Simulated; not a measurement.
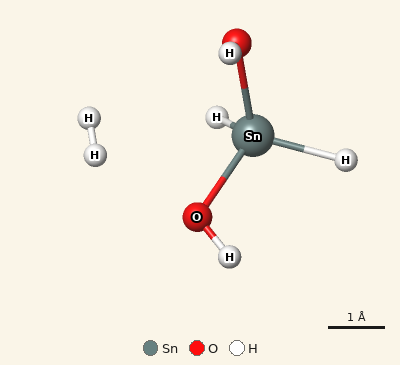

This is the input geometry for a relaxation of SnH6O2. The picture is a ball-and-stick view, seen face on.

The run was meant to prepare an end point of a later path (reaction) calculation, from a guessed geometry; whether the relaxed structure still is that end point isn't judged here.

Level of theory: RKS PBE0-D4/def2-SVP.

The input:
```yaml
crystal:
  periodic: [false, false, false]
  atoms:
    - { symbol: Sn, position_ang: [-0.217948, -0.114558, -0.068923] }
    - { symbol: O, position_ang: [-0.056528, -0.094669, 1.897436] }
    - { symbol: H, position_ang: [-0.535968, -0.815941, 2.320246] }
    - { symbol: O, position_ang: [1.600259, -0.359849, -0.812173] }
    - { symbol: H, position_ang: [2.171625, -0.883104, -0.237912] }
    - { symbol: H, position_ang: [-0.75646, 1.390845, -0.648883] }
    - { symbol: H, position_ang: [-1.193581, -1.474749, -0.463228] }
    - { symbol: H, position_ang: [1.305089, 2.144661, 1.046685] }
    - { symbol: H, position_ang: [1.031112, 1.813864, 1.622952] }
basis:
  gaussian: { orbitals: def2-SVP }
hamiltonian:
  xc: pbe0
  dispersion: d4
relax:
  f_tol: 0.03
  max_steps: 50
```

Launched with:
```bash
dft run input.yaml --threads 2 --pin off --max-ram 3072MiB --backend cpu --events-out ev --progress --plain --runs-dir out
```

What does the optimiser find from here?

Answer. Over 25 accepted moves (31 points after the start) the energy falls by 3.90 kcal/mol. The largest force component goes from 1.4 to 0.018 eV/Å. The line search rejected the trial steps at points 3, 5, 10, 13, 17, 27 of the run, counted from 0. The forces were under the threshold at step 22 (counted from 0), but the run went on from there. The largest move after the best rigid fit is that of H8, 1.35 Å. By element the largest moves are H 1.35 Å, O 0.66 Å, Sn 0.44 Å. Some distances before and after: H8–H9 0.719 → 0.764 Å, Sn1–O2 1.973 → 1.989 Å, Sn1–H7 1.720 → 1.705 Å, Sn1–H6 1.701 → 1.705 Å. Bond angles that change, for instance: O2–Sn1–H6 110.9° → 103.1°, O4–Sn1–H6 105.8° → 112.3°, O4–Sn1–H7 109.7° → 103.3°. Among other motions, groups turn about Sn1–O4 by about 95°, Sn1–O2 by about 50°. The run took 64 s on 2 threads of Arm Neoverse V1 (shared host), peak memory 0.17 GiB.

Final geometry:

```xyz
9

Sn   -0.4320   -0.4202   -0.3089
O    -0.4144    0.3203    1.5371
H    -0.1540   -0.3350    2.1948
O     1.4209   -0.9571   -0.7640
H     2.0397   -0.2188   -0.7216
H    -0.9729    0.8952   -1.2492
H    -1.2955   -1.8888   -0.3825
H     1.8763    2.3312    2.2511
H     1.2795    1.8797    2.0994
```

After the run, drawn alike:

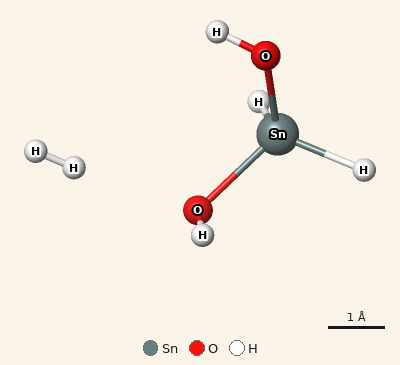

Limits of the set-up: the start holds two separate molecules, 2.2 Å apart at their closest, whose relative position is a soft coordinate.
